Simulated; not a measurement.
# Run report: CdCl$_{3}$, geometry relaxation (part 1 of 2)

CdCl$_{3}$ (P6/mmm, 8 atoms in the cell), computed with DFT PBE, scalar-relativistic, plane waves, PAW, no spin polarisation.

The structure was made by a generator, so it may or may not be a known phase.

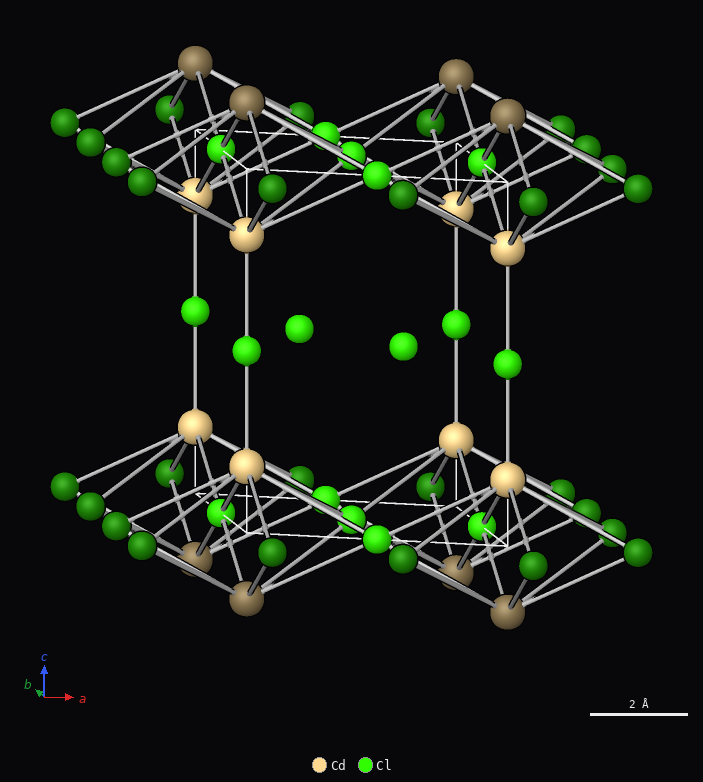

Figure 1. The input geometry (ball-and-stick view of the cell of the calculation, seen slightly off an axis; neighbours outside the cell are drawn fainter). An atom can appear more than once, as a periodic image.

Input file:
```yaml
crystal:
  lattice:
    - [5.7051770792, 0.0, 0.0]
    - [-2.8525885396, 4.9408282837, 0.0]
    - [0.0, 0.0, 7.5920012886]
  atoms:
    - { symbol: Cd, position: [0.0, 0.0, 0.1815109823] }
    - { symbol: Cd, position: [0.0, 0.0, 0.8184890177] }
    - { symbol: Cl, position: [0.5, 0.0, 0.0] }
    - { symbol: Cl, position: [0.0, 0.5, 0.0] }
    - { symbol: Cl, position: [0.5, 0.5, 0.0] }
    - { symbol: Cl, position: [0.3333333333, 0.6666666667, 0.5] }
    - { symbol: Cl, position: [0.6666666667, 0.3333333333, 0.5] }
    - { symbol: Cl, position: [0.0, 0.0, 0.5] }
basis:
  ecutwfc: 420
kpoints:
  mp_grid: { grid: [12, 12, 6] }
hamiltonian:
  xc: pbe
scf:
  occupations: { method: gaussian, width: 0.1 }
output:
  forces: true
  stress: true
  eigenvalues: true
  write_density: true
  write_potential: true
  elf: true
  volumetric_format: npy
relax:
  adjacent_minimum: "off"
  f_tol: 0.01
  max_steps: 80
  cell: { stress_tol: 0.05 }
```

Run on 1 thread of AMD EPYC (Zen 3), 24 GiB of memory available, shared host.

Launched with:
```bash
dft run input.yaml --threads 1 --pin off --max-ram 2560MiB --backend cpu --events-out ev --progress --plain --runs-dir out
```

What the program printed:
```
Engine: dft, x86_64-unknown-linux-gnu
Pseudopotentials: kind: paw
Pseudopotential: Cd, paw, valence charge 20, recommended cutoff 420 eV (normal), Cd.paw
Pseudopotential: Cl, paw, valence charge 7, recommended cutoff 420 eV (normal), Cl.paw
Functional definition: PBE
  parameter kappa = 0.804
  parameter beta = 0.06672455060314922
  exchange = pbe_x(kappa = kappa, mu = beta*pi^2/3)
  correlation = pbe_c(beta = beta)
Crystal: 8 atoms, lattice volume = 214.006 Å³
Basis set: ecut = 420 eV, 4225 PW (Γ), exchange–correlation on 80×80×108 points (8 copies of the dense FFT grid, shifted against one another)
Bands: 50, of which v1, the nominal top of the filled ones, is band 41 counted from 1 (40 counted from 0)
Symmetry: 24 space group operations
Space group: P6/mmm (ITA 191), of the structure as read, at distance tolerance 6.0e-5 Å
k-points: 76 of 864
Non-local potential: Cd, projectors of the file, l = 0: 3, l = 1: 2, l = 2: 2, l = 3: 1
Non-local potential: Cl, projectors of the file, l = 0: 2, l = 1: 2, l = 2: 2
PAW form: soft (Blöchl's): semilocal exchange-correlation on the pseudo side does not see the compensation charge
PAW one-centre angular grid: Cd, 590 points (default); XC on 64 Gauss nodes
PAW one-centre angular grid: Cl, 110 points (default); XC on 64 Gauss nodes
Initial density: superposition of atomic densities (neutral atoms: chi_scale 0, normalization atom), corrected by the library's trained network
Initial wavefunctions: pseudopotential atomic-orbital guess
Functional: x = pbe(κ = 0.804, μ = 0.2195149727645171), c = pbe(β = 0.06672455060314922)
SCF iter   1: F=—  HF=-22985.718801 eV  |F-HF|=—  |Δ(HF+E_count)|=         —  Δρ=8.52e-3  dr2=7.53e-1  ethr=1.77e-3  ⟨swp⟩=7.2  Hψ=15267  notcnv=0  defer=67
preconditioner: auto → LDOS  [metal: Δε(μ)=0.006 eV  Ē_g=10.677 eV  σ=0.100 eV  W_gap=0.03  n_scr=40 (ndim 8)  ℏωp=20.6 eV  f_vac=0.096  D(μ)=11.40/eV (n_scr^D=108)  β→1.0]
SCF iter   2: F=—  HF=-22985.692395 eV  |F-HF|=—  |Δ(HF+E_count)|=   2.64e-2  Δρ=1.75e-3  dr2=1.20e-2  ethr=9.18e-4  ⟨swp⟩=1.7  Hψ=4532  notcnv=0  defer=84
SCF iter   3: F=—  HF=-22985.692267 eV  |F-HF|=—  |Δ(HF+E_count)|=   1.28e-4  Δρ=9.72e-4  dr2=2.67e-3  ethr=1.46e-5  ⟨swp⟩=2.0  Hψ=5532  notcnv=0  defer=84
SCF iter   4: F=—  HF=-22985.691641 eV  |F-HF|=—  |Δ(HF+E_count)|=   6.26e-4  Δρ=2.26e-4  dr2=2.70e-4  ethr=3.26e-6  ⟨swp⟩=2.1  Hψ=5131  notcnv=0  defer=84
SCF iter   5: F=—  HF=-22985.691598 eV  |F-HF|=—  |Δ(HF+E_count)|=   4.29e-5  Δρ=1.56e-4  dr2=1.21e-4  ethr=3.30e-7  ⟨swp⟩=2.0  Hψ=4422  notcnv=0  defer=84
SCF iter   6: F=—  HF=-22985.691581 eV  |F-HF|=—  |Δ(HF+E_count)|=   1.74e-5  Δρ=6.00e-5  dr2=2.04e-5  ethr=1.47e-7  ⟨swp⟩=1.0  Hψ=3694  notcnv=0  defer=84
SCF iter   7: F=—  HF=-22985.691680 eV  |F-HF|=—  |Δ(HF+E_count)|=   9.89e-5  Δρ=1.35e-5  dr2=8.63e-7  ethr=2.49e-8  ⟨swp⟩=1.0  Hψ=3696  notcnv=0  defer=84
SCF iter   8: F=—  HF=-22985.691680 eV  |F-HF|=—  |Δ(HF+E_count)|=   1.44e-7  Δρ=6.01e-6  dr2=2.25e-7  ethr=1.22e-10  ⟨swp⟩=15.0  Hψ=26707  notcnv=0
SCF iter   9: F=-22985.691680 eV  HF=-22985.691680 eV  |F-HF|=6.40e-10  |Δ(HF+E_count)|=   1.71e-8  Δρ=7.82e-7  dr2=7.28e-10  ethr=1.22e-10  ⟨swp⟩=7.0  Hψ=20905  notcnv=0
SCF 1 converged in 9 iterations: F = -22985.691680 eV  dr2 = 7.28e-10
  greatest PAW one-centre occupation: 1.000 electrons in one spin orbital (limit 2), on the Cd atom at site 1 (counted from 0), in its partial waves of l = 0
relax step   1: F+E_penalty+E_count = -22985.69167958 eV  Δ(F+E_penalty+E_count) = +0.000e0 eV  max|allowed force component| = 8.946e-3 eV/Å  Δτ_max = 0.0000 Å  P = +0.077 GPa  Ω = 214.006 Å³  (9 SCF iters, dr2 threshold 1.00e-7 eV, accepted)
Crystal: 8 atoms, lattice volume = 214.405 Å³
Initial density: handed on by an earlier stage of this run
Initial wavefunctions: those handed on with the density
iter 1 solved again at ethr=4.53e-7 eV; its pass at ethr=3.10e-3 eV (dr2=3.71e-4 eV) is discarded
SCF iter   1: F=—  HF=-22985.691748 eV  |F-HF|=—  |Δ(HF+E_count)|=         —  Δρ=2.14e-4  dr2=3.68e-4  ethr=4.53e-7  ⟨swp⟩=2.5  Hψ=15671  notcnv=0
preconditioner: auto → LDOS  [metal: Δε(μ)=0.005 eV  Ē_g=10.631 eV  σ=0.100 eV  W_gap=0.03  n_scr=40 (ndim 8)  ℏωp=20.6 eV  f_vac=0.096  D(μ)=12.11/eV (n_scr^D=108)  β→1.0]
SCF iter   2: F=—  HF=-22985.691705 eV  |F-HF|=—  |Δ(HF+E_count)|=   4.21e-5  Δρ=1.20e-4  dr2=3.94e-5  ethr=4.49e-7  ⟨swp⟩=2.0  Hψ=5017  notcnv=0
SCF iter   3: F=—  HF=-22985.691797 eV  |F-HF|=—  |Δ(HF+E_count)|=   9.14e-5  Δρ=4.77e-5  dr2=8.92e-6  ethr=4.81e-8  ⟨swp⟩=2.0  Hψ=6114  notcnv=0
SCF iter   4: F=—  HF=-22985.691795 eV  |F-HF|=—  |Δ(HF+E_count)|=   1.96e-6  Δρ=1.42e-5  dr2=1.21e-6  ethr=1.09e-8  ⟨swp⟩=2.0  Hψ=4738  notcnv=0
SCF iter   5: F=—  HF=-22985.691795 eV  |F-HF|=—  |Δ(HF+E_count)|=   1.53e-7  Δρ=4.46e-6  dr2=8.82e-8  ethr=1.48e-9  ⟨swp⟩=1.3  Hψ=3827  notcnv=0
SCF iter   6: F=-22985.691795 eV  HF=-22985.691795 eV  |F-HF|=2.18e-8  |Δ(HF+E_count)|=   2.02e-9  Δρ=2.93e-6  dr2=2.35e-8  ethr=6.75e-11  ⟨swp⟩=7.1  Hψ=21469  notcnv=0
SCF 2 converged in 6 iterations: F = -22985.691795 eV  dr2 = 2.35e-8
relax step   2: F+E_penalty+E_count = -22985.69179471 eV  Δ(F+E_penalty+E_count) = -1.151e-4 eV  max|allowed force component| = 1.446e-2 eV/Å  Δτ_max = 0.0009 Å  P = +0.021 GPa  Ω = 214.405 Å³  energy of the carried Pulay correction = -4.370e-5 eV  (6 SCF iters, dr2 threshold 5.54e-8 eV, accepted)
Crystal: 8 atoms, lattice volume = 214.545 Å³
iter 1 solved again at ethr=1.69e-6 eV; its pass at ethr=3.10e-3 eV (dr2=1.39e-3 eV) is discarded
SCF iter   1: F=—  HF=-22985.691760 eV  |F-HF|=—  |Δ(HF+E_count)|=         —  Δρ=4.04e-4  dr2=1.40e-3  ethr=1.69e-6  ⟨swp⟩=1.0  Hψ=12370  notcnv=0
preconditioner: auto → LDOS  [metal: Δε(μ)=0.001 eV  Ē_g=10.624 eV  σ=0.100 eV  W_gap=0.01  n_scr=40 (ndim 8)  ℏωp=20.6 eV  f_vac=0.097  D(μ)=12.14/eV (n_scr^D=108)  β→1.0]
SCF iter   2: F=—  HF=-22985.691729 eV  |F-HF|=—  |Δ(HF+E_count)|=   3.05e-5  Δρ=1.61e-4  dr2=5.68e-5  ethr=1.69e-6  ⟨swp⟩=2.0  Hψ=4560  notcnv=0
SCF iter   3: F=—  HF=-22985.691662 eV  |F-HF|=—  |Δ(HF+E_count)|=   6.69e-5  Δρ=6.00e-5  dr2=1.06e-5  ethr=6.93e-8  ⟨swp⟩=2.0  Hψ=6095  notcnv=0
SCF iter   4: F=—  HF=-22985.691801 eV  |F-HF|=—  |Δ(HF+E_count)|=   1.39e-4  Δρ=1.75e-5  dr2=1.46e-6  ethr=1.30e-8  ⟨swp⟩=2.0  Hψ=4622  notcnv=0
SCF iter   5: F=—  HF=-22985.691801 eV  |F-HF|=—  |Δ(HF+E_count)|=   1.86e-7  Δρ=4.10e-6  dr2=7.29e-8  ethr=1.78e-9  ⟨swp⟩=2.0  Hψ=4623  notcnv=0
SCF iter   6: F=-22985.691801 eV  HF=-22985.691801 eV  |F-HF|=2.75e-9  |Δ(HF+E_count)|=   6.89e-9  Δρ=1.01e-6  dr2=3.71e-9  ethr=1.59e-11  ⟨swp⟩=7.0  Hψ=20837  notcnv=0
SCF 3 converged in 6 iterations: F = -22985.691801 eV  dr2 = 3.71e-9
relax step   3: F+E_penalty+E_count = -22985.69180069 eV  Δ(F+E_penalty+E_count) = -5.977e-6 eV  max|allowed force component| = 6.925e-3 eV/Å  Δτ_max = 0.0015 Å  P = -0.001 GPa  Ω = 214.545 Å³  energy of the carried Pulay correction = -5.870e-5 eV  (6 SCF iters, dr2 threshold 1.31e-8 eV, accepted)
Initial wavefunctions: pseudopotential atomic-orbital guess (no wavefunctions were taken with the density)
iter 1 solved again at ethr=9.64e-7 eV; its pass at ethr=3.10e-3 eV (dr2=7.91e-4 eV) is discarded
SCF iter   1: F=—  HF=-22985.691758 eV  |F-HF|=—  |Δ(HF+E_count)|=         —  Δρ=4.83e-6  dr2=1.53e-8  ethr=9.64e-7  ⟨swp⟩=2.9  Hψ=24407  notcnv=0
eigensolver tolerance schedule: the retry pair's looser diagonalisation over-reported the residual by 51620.88 of it (diagonalisation noise at an unbounded share of the residual, at the tolerance the schedule requests for it); recorded, not acted on — ethr = c·dr2/N_el stays at c = 1.0e-1
preconditioner: auto → LDOS  [metal: Δε(μ)=0.004 eV  Ē_g=10.628 eV  σ=0.100 eV  W_gap=0.02  n_scr=40 (ndim 8)  ℏωp=20.6 eV  f_vac=0.097  D(μ)=12.10/eV (n_scr^D=108)  β→1.0]
SCF iter   2: F=—  HF=-22985.691862 eV  |F-HF|=—  |Δ(HF+E_count)|=   1.04e-4  Δρ=2.86e-6  dr2=1.69e-8  ethr=1.87e-11  ⟨swp⟩=3.1  Hψ=9341  notcnv=0
SCF iter   3: F=—  HF=-22985.691862 eV  |F-HF|=—  |Δ(HF+E_count)|=  2.98e-10  Δρ=1.10e-6  dr2=2.80e-9  ethr=1.87e-11  ⟨swp⟩=2.1  Hψ=5776  notcnv=0
SCF iter   4: F=—  HF=-22985.691862 eV  |F-HF|=—  |Δ(HF+E_count)|=   1.45e-9  Δρ=5.46e-7  dr2=7.81e-10  ethr=3.42e-12  ⟨swp⟩=2.0  Hψ=4709  notcnv=0
SCF iter   5: F=-22985.691862 eV  HF=-22985.691862 eV  |F-HF|=2.91e-11  |Δ(HF+E_count)|=  1.64e-10  Δρ=1.01e-7  dr2=3.95e-11  ethr=1.00e-12  ⟨swp⟩=6.4  Hψ=19545  notcnv=0
SCF 4 converged in 5 iterations: F = -22985.691862 eV  dr2 = 3.95e-11
relax step   4: F+E_penalty+E_count = -22985.69186211 eV  Δ(F+E_penalty+E_count) = -6.142e-5 eV  max|allowed force component| = 6.998e-3 eV/Å  Δτ_max = 0.0000 Å  P = -0.001 GPa  Ω = 214.545 Å³  stress off target by 7.68e-3 GPa  SCF on the basis re-selected at this cell (its energy is not comparable with the rows above)  (5 SCF iters)
```

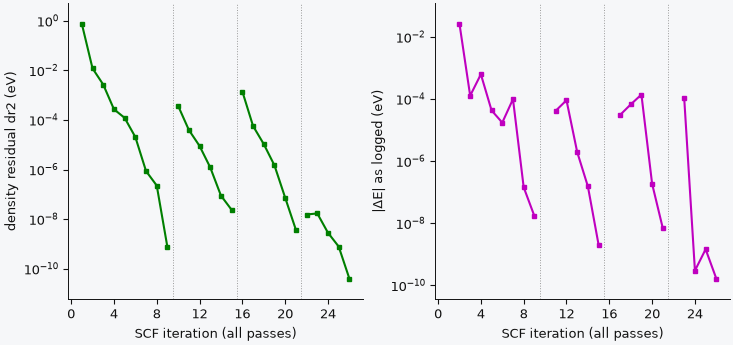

Figure 2. Convergence of the self-consistent field: density residual dr2 and size of the energy change against the SCF iteration. The dotted lines part the SCF passes of the relaxation: geometry steps, rejected trials and re-solves on a re-selected basis. The passes take 9, 6, 6 and 5 iterations.

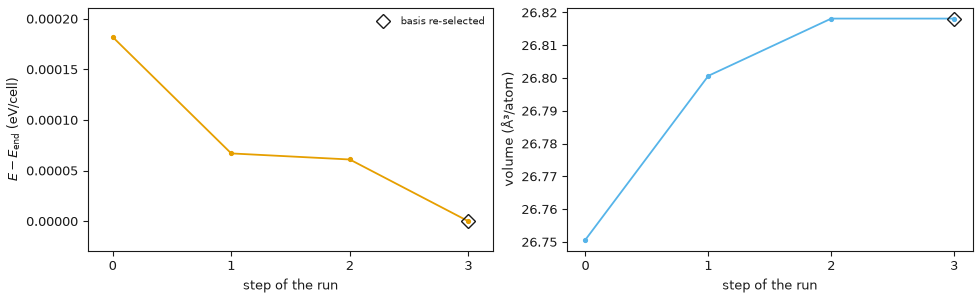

Figure 3. Progress of the relaxation, step by step (the first geometry is step 0 here and step 1 in the log). No atom moves by more than 0.005 Å relative to the cell. The volume changes by +0.3 %, with a = b 5.705 → 5.708 Å (0.0 %), c 7.592 → 7.604 Å (+0.2 %). Among the contacts that change: Cd1–Cl8 2.418 → 2.423 Å. The space group stays P6/mmm (No. 191). The energy falls by 0.1 meV per cell of the calculation in 2 geometry steps. Largest force component: 0.0089 eV/Å at the start, 0.007 eV/Å at the end. Pressure: 0.08 GPa at the start and 0.00 GPa at the end. A last SCF at the same geometry on a re-selected plane-wave basis shifts the energy by −0.1 meV per cell of the calculation. (Atoms are counted from 1 in the order of the input.)

```
basis re-selected at this cell: Δ(F+E_penalty+E_count) = -6.142e-5 eV, ΔP = -0.000 GPa vs the last step (what re-selecting the basis moved, of the pressure what is left beyond the Pulay correction that the steps carried, after the strain that the cell walked since its last selection, with what the two solves' SCF thresholds leave and, on support functions, any second-order correction that the steps lacked; it is no measure of the basis error at this ecutwfc). This SCF's stress stands 7.68e-3 GPa from its target on what of the cell is left free (relax.cell.stress_tol is 5.00e-2 GPa) and its largest allowed force component is 7.00e-3 eV/Å (relax.f_tol is 1.00e-2 eV/Å): within both
SCF converged after 5 iterations
Free energy (F): -22985.691862 eV
Harris-Foulkes:  -22985.691862 eV  (|F-HF|=2.91e-11)
Internal energy: -22985.631343 eV  (E = F + TS)
E sigma→0 (E₀):  -22985.661603 eV
Entropy (-TS):   -0.060519 eV (-7.565 meV/atom)
Fermi energy:    3.662657 eV
```

Timing: the PBE cell relaxation behind this (8 atoms in its input) took 2.1 min on one thread of AMD EPYC 7B13 (Zen 3). The machine was shared with other jobs. The program was a development build.
